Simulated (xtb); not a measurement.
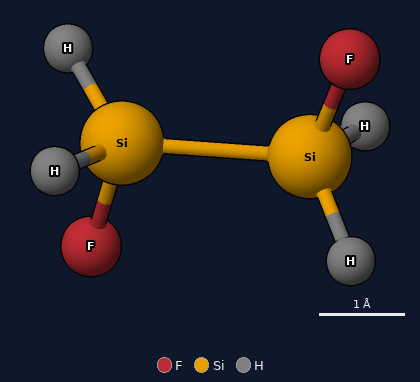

**Figure 1.** The structure as given in the input (ball-and-stick view, seen on its broad side).

**Run report: Si₂H₄F₂, geometry relaxation (part 1 of 2)**

Si₂H₄F₂, computed with GFN2-xTB (xtb 6.7.1).

What the program printed:
```
* xtb version 6.7.1
   ID    Z sym.   atoms
    1    9 f      1, 4
    2   14 si     2, 3
    3    1 h      5-8

           -------------------------------------------------
          |                Calculation Setup                |
           -------------------------------------------------

          program call               : xtb coord --gfn 2 -u 0 --opt crude -P 1
          coordinate file            : coord
          omp threads                :                     1

           -------------------------------------------------
          |                 G F N 2 - x T B                 |
           -------------------------------------------------

      * Hamiltonian:
        H0-scaling (s, p, d)           1.850000    2.230000    2.230000
        zeta-weighting                 0.500000
      * Dispersion:
        s8                             2.700000
        a1                             0.520000
        a2                             5.000000
        s9                             5.000000
      * Repulsion:
        kExp                           1.500000    1.000000
        rExp                           1.000000
      * Coulomb:
        alpha                          2.000000
        third order                    shell-resolved
        anisotropic                    true
        a3                             3.000000
        a5                             4.000000
        cn-shift                       1.200000
        cn-exp                         4.000000
        max-rad                        5.000000

          ...................................................
          :                      SETUP                      :
          :.................................................:
          :  # basis functions                  32          :
          :  # atomic orbitals                  30          :
          :  # shells                           14          :
          :  # electrons                        26          :
          :  max. iterations                   250          :
          :  Hamiltonian                  GFN2-xTB          :
          :  restarted?                      false          :
          :  GBSA solvation                  false          :
          :  PC potential                    false          :
          :  electronic temp.          300.0000000     K    :
          :  accuracy                    1.0000000          :
          :  -> integral cutoff          0.2500000E+02      :
          :  -> integral neglect         0.1000000E-07      :
          :  -> SCF convergence          0.1000000E-05 Eh   :
          :  -> wf. convergence          0.1000000E-03 e    :
          :  Broyden damping             0.4000000          :
          :  net charge                          0          :
          :  unpaired electrons                  0          :
          ...................................................

 iter      E             dE          RMSdq      gap      omega  full diag
   1    -15.1045199 -0.151045E+02  0.691E+00    4.63       0.0  T
   2    -15.1641376 -0.596176E-01  0.380E+00    4.24       1.0  T
   3    -15.1678054 -0.366778E-02  0.250E+00    4.29       1.0  T
   4    -15.1681394 -0.334010E-03  0.148E+00    4.31       1.0  T
   5    -15.1678741  0.265272E-03  0.395E-01    4.37       1.0  T
   6    -15.1683095 -0.435382E-03  0.117E-01    4.35       1.0  T
   7    -15.1683086  0.869974E-06  0.709E-02    4.35       1.0  T
   8    -15.1683197 -0.110687E-04  0.122E-02    4.35       2.9  T
   9    -15.1683197 -0.381161E-07  0.767E-03    4.35       4.6  T
  10    -15.1683198 -0.314880E-07  0.932E-04    4.35      37.9  T
  11    -15.1683198 -0.811216E-09  0.528E-04    4.35      67.0  T

   *** convergence criteria satisfied after 11 iterations ***

         #    Occupation            Energy/Eh            Energy/eV
      -------------------------------------------------------------
         1        2.0000           -0.8733030             -23.7638
       ...           ...                  ...                  ...
         7        2.0000           -0.5136246             -13.9764
         8        2.0000           -0.5109931             -13.9048
         9        2.0000           -0.5098315             -13.8732
        10        2.0000           -0.4998975             -13.6029
        11        2.0000           -0.4469259             -12.1615
        12        2.0000           -0.4350893             -11.8394
        13        2.0000           -0.3883513             -10.5676 (HOMO)
        14                         -0.2284566              -6.2166 (LUMO)
        15                         -0.2163404              -5.8869
        16                         -0.1842163              -5.0128
        17                         -0.1755819              -4.7778
        18                         -0.1269439              -3.4543
       ...                                ...                  ...
        30                          1.1670511              31.7571
      -------------------------------------------------------------
                  HL-Gap            0.1598947 Eh            4.3510 eV
             Fermi-level           -0.3084040 Eh           -8.3921 eV

 SCC (total)                   0 d,  0 h,  0 min,  0.009 sec
 SCC setup                      ...        0 min,  0.000 sec (  1.325%)
 Dispersion                     ...        0 min,  0.000 sec (  0.541%)
 classical contributions        ...        0 min,  0.000 sec (  0.231%)
 integral evaluation            ...        0 min,  0.001 sec ( 16.292%)
 iterations                     ...        0 min,  0.004 sec ( 47.357%)
 molecular gradient             ...        0 min,  0.003 sec ( 31.750%)
 printout                       ...        0 min,  0.000 sec (  2.291%)

         :::::::::::::::::::::::::::::::::::::::::::::::::::::
         ::                     SUMMARY                     ::
         :::::::::::::::::::::::::::::::::::::::::::::::::::::
         :: total energy             -15.082919836140 Eh    ::
         :: gradient norm              0.073342212838 Eh/a0 ::
         :: HOMO-LUMO gap              4.350956549337 eV    ::
         ::.................................................::
         :: SCC energy               -15.168317447966 Eh    ::
         :: -> isotropic ES            0.045480179490 Eh    ::
         :: -> anisotropic ES         -0.001161296542 Eh    ::
         :: -> anisotropic XC         -0.000242643240 Eh    ::
         :: -> dispersion             -0.004178780491 Eh    ::
         :: repulsion energy           0.085397611826 Eh    ::
         :: add. restraining           0.000000000000 Eh    ::
         :: total charge               0.000000000000 e     ::
         :::::::::::::::::::::::::::::::::::::::::::::::::::::

      -----------------------------------------------------------
     |                   =====================                   |
     |                        A N C O P T                        |
     |                   =====================                   |
     |               Approximate Normal Coordinate               |
     |                Rational Function Optimizer                |
      -----------------------------------------------------------
      -----------------------------------------------------------
     |                   =====================                   |
     |                        A N C O P T                        |
     |                   =====================                   |
     |               Approximate Normal Coordinate               |
     |                Rational Function Optimizer                |
      -----------------------------------------------------------

          ...................................................
          :                      SETUP                      :
          :.................................................:
          :   optimization level             crude          :
          :   max. optcycles                   200          :
          :   ANC micro-cycles                  20          :
          :   degrees of freedom                18          :
          :.................................................:
          :   RF solver                   davidson          :
          :   write xtbopt.log                true          :
          :   linear?                        false          :
          :   energy convergence         0.5000000E-03 Eh   :
          :   grad. convergence          0.1000000E-01 Eh/α :
          :   maxmium RF displ.          1.0000000          :
          :   Hlow (freq-cutoff)         0.1000000E-01      :
          :   Hmax (freq-cutoff)         5.0000000          :
          :   S6 in model hess.         20.0000000          :
          ...................................................

generating ANC from exact Hessian ...
Using Lindh-Hessian (1995)
 Shifting diagonal of input Hessian by    9.2200466955254454E-003
 Lowest  eigenvalues of input Hessian
    0.000000    0.000000    0.000000    0.000000    0.000000    0.000000
    0.010000    0.011526    0.013268    0.015736    0.019390    0.022043
    0.038986    0.059876    0.062115    0.079418    0.097370    0.137687
 Highest eigenvalues
    0.416257    0.520350    0.568702    0.835305    1.553020    1.695179

........................................................................
.............................. CYCLE    1 ..............................
........................................................................

 iter      E             dE          RMSdq      gap      omega  full diag
   1    -15.1683198 -0.151683E+02  0.151E-04    4.35       0.0  T
   2    -15.1683198 -0.129621E-10  0.711E-05    4.35     497.6  T
   3    -15.1683198  0.550671E-13  0.749E-05    4.35     471.9  T
     SCC iter.                  ...        0 min,  0.002 sec
     gradient                   ...        0 min,  0.003 sec
 * total energy  :   -15.0829198 Eh     change       -0.2907878E-09 Eh
   gradient norm :     0.0733428 Eh/α   predicted     0.0000000E+00 (-100.00%)
   displ. norm   :     0.3169987 α      lambda       -0.1326247E-01
   maximum displ.:     0.1796881 α      in ANC's #6, #12, #4, ...

........................................................................
.............................. CYCLE    2 ..............................
........................................................................

 iter      E             dE          RMSdq      gap      omega  full diag
   1    -15.1576149 -0.151576E+02  0.108E+00    4.36       0.0  T
   2    -15.1577368 -0.121925E-03  0.768E-01    4.38       1.0  T
   3    -15.1576889  0.479001E-04  0.183E-01    4.38       1.0  T
   4    -15.1577532 -0.642817E-04  0.125E-01    4.38       1.0  T
   5    -15.1577679 -0.147131E-04  0.551E-02    4.38       1.0  T
   6    -15.1577683 -0.423297E-06  0.117E-02    4.38       3.0  T
   7    -15.1577684 -0.547130E-07  0.433E-03    4.38       8.2  T
   8    -15.1577684 -0.517081E-08  0.212E-03    4.38      16.7  T
   9    -15.1577684 -0.281765E-08  0.648E-04    4.38      54.6  T
  10    -15.1577684 -0.277309E-09  0.260E-04    4.38     135.8  T
     SCC iter.                  ...        0 min,  0.003 sec
     gradient                   ...        0 min,  0.002 sec
 * total energy  :   -15.0890834 Eh     change       -0.6163540E-02 Eh
   gradient norm :     0.0256950 Eh/α   predicted    -0.7297591E-02 (  18.40%)
   displ. norm   :     0.1506886 α      lambda       -0.1951417E-02
   maximum displ.:     0.0882715 α      in ANC's #3, #11, #5, ...

........................................................................
.............................. CYCLE    3 ..............................
........................................................................

 iter      E             dE          RMSdq      gap      omega  full diag
   1    -15.1581713 -0.151582E+02  0.503E-01    4.42       0.0  T
   2    -15.1581938 -0.225242E-04  0.328E-01    4.42       1.0  T
   3    -15.1581870  0.687942E-05  0.782E-02    4.42       1.0  T
   4    -15.1581973 -0.103797E-04  0.413E-02    4.42       1.0  T
   5    -15.1581983 -0.998622E-06  0.172E-02    4.42       2.1  T
   6    -15.1581985 -0.140048E-06  0.541E-03    4.42       6.5  T
   7    -15.1581985 -0.407856E-08  0.109E-03    4.42      32.3  T
   8    -15.1581985 -0.126141E-09  0.324E-04    4.42     109.2  T
   9    -15.1581985 -0.167528E-10  0.123E-04    4.42     287.8  T
     SCC iter.                  ...        0 min,  0.003 sec
     gradient                   ...        0 min,  0.002 sec
 * total energy  :   -15.0900930 Eh     change       -0.1009643E-02 Eh
   gradient norm :     0.0064710 Eh/α   predicted    -0.9978643E-03 (  -1.17%)
   displ. norm   :     0.0818637 α      lambda       -0.1471226E-03
   maximum displ.:     0.0675171 α      in ANC's #3, #4, #7, ...

........................................................................
.............................. CYCLE    4 ..............................
........................................................................

 iter      E             dE          RMSdq      gap      omega  full diag
   1    -15.1574387 -0.151574E+02  0.222E-01    4.40       0.0  T
   2    -15.1574420 -0.323895E-05  0.133E-01    4.41       1.0  T
   3    -15.1574404  0.160481E-05  0.543E-02    4.41       1.0  T
   4    -15.1574428 -0.244825E-05  0.167E-02    4.41       2.1  T
   5    -15.1574432 -0.398232E-06  0.467E-03    4.41       7.6  T
   6    -15.1574432 -0.242463E-08  0.277E-03    4.41      12.8  T
   7    -15.1574432 -0.158859E-08  0.661E-04    4.41      53.5  T
   8    -15.1574432 -0.176668E-09  0.171E-04    4.41     206.5  T
     SCC iter.                  ...        0 min,  0.003 sec
     gradient                   ...        0 min,  0.003 sec
 * total energy  :   -15.0901872 Eh     change       -0.9420931E-04 Eh
   gradient norm :     0.0039087 Eh/α   predicted    -0.7405312E-04 ( -21.40%)
   displ. norm   :     0.0584179 α      lambda       -0.5188664E-04
   maximum displ.:     0.0499220 α      in ANC's #3, #2, #11, ...

   *** GEOMETRY OPTIMIZATION CONVERGED AFTER 4 ITERATIONS ***

------------------------------------------------------------------------
 total energy gain   :        -0.0072674 Eh       -4.5604 kcal/mol
 total RMSD          :         0.1451165 a0        0.0768 Å
 total power (kW/mol):        -4.7701341 (step) -671.5796 (real)
------------------------------------------------------------------------

 ANCopt (total)                0 d,  0 h,  0 min,  0.028 sec
 optimizer setup                ...        0 min,  0.000 sec (  0.373%)
 model hessian                  ...        0 min,  0.000 sec (  1.747%)
 ANC generation                 ...        0 min,  0.000 sec (  0.633%)
 coordinate transformation      ...        0 min,  0.000 sec (  0.182%)
 single point calculation       ...        0 min,  0.027 sec ( 93.696%)
 optimization log               ...        0 min,  0.000 sec (  1.021%)
 hessian update                 ...        0 min,  0.000 sec (  0.096%)
 rational function              ...        0 min,  0.000 sec (  1.477%)
```

Timing: the xtb run behind this (8 atoms in its input) took 0.09 s of wall time on one thread of Intel Xeon at 2.7 GHz. Command: `xtb coord --gfn 2 -u 0 --opt crude -P 1 | tee run.log`. The host was shared, so the time is rough.
